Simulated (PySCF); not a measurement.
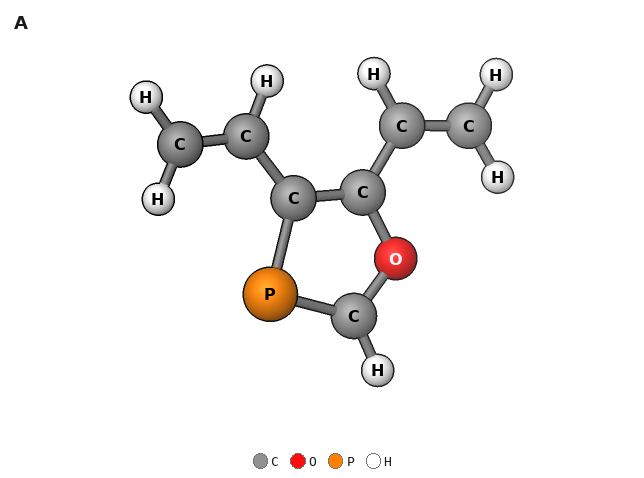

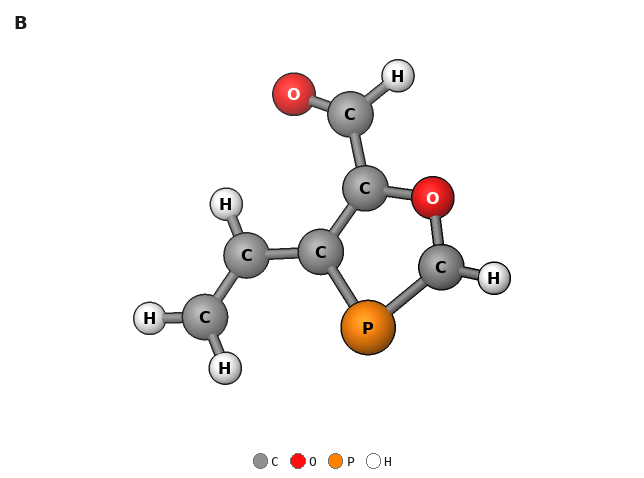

Two related species, optimised with GFN2-xTB; properties computed with PySCF 2.14.0. Both: charge 0, singlet.

Identify both.

A is C7H7OP (C=Cc1ocpc1C=C), B is C6H5O2P (C=Cc1pcoc1C=O).

Compare them. With PBE0/def2-SVPD: dipole moment (D), HOMO–LUMO gap (eV), HOMO energy (Kohn–Sham orbital) (eV), lowest vertical singlet excitation (eV), mean static polarisability (bohr³). With GFN2-xTB: mean P–C length (Å).

| quantity | A | B |
| --- | --- | --- |
| dipole moment (D) | 1.19 | 2.41 |
| HOMO–LUMO gap (eV) | 4.84 | 4.79 |
| HOMO energy (Kohn–Sham orbital) (eV) | −6.35 | −7.24 |
| lowest vertical singlet excitation (eV) | 4.27 | 3.50 |
| mean static polarisability (bohr³) | 119.9 | 105.7 |
| mean P–C length (Å) | 1.745 | 1.748 |

Each is one conformer, and no frequency run is at hand to confirm it as a minimum.

The geometry is semi-empirical. Around P such bond lengths and angles can be off by a tenth of an ångström or more and by several degrees, and values that hang on the shape move with them.

Timing: of two timed runs behind this (TDDFT PBE0/def2-SVPD; inputs of 14 to 16 atoms), the shorter took 47 s of wall time and the longer 56 s, on one thread of Arm Neoverse V1. The hosts were shared with other jobs.
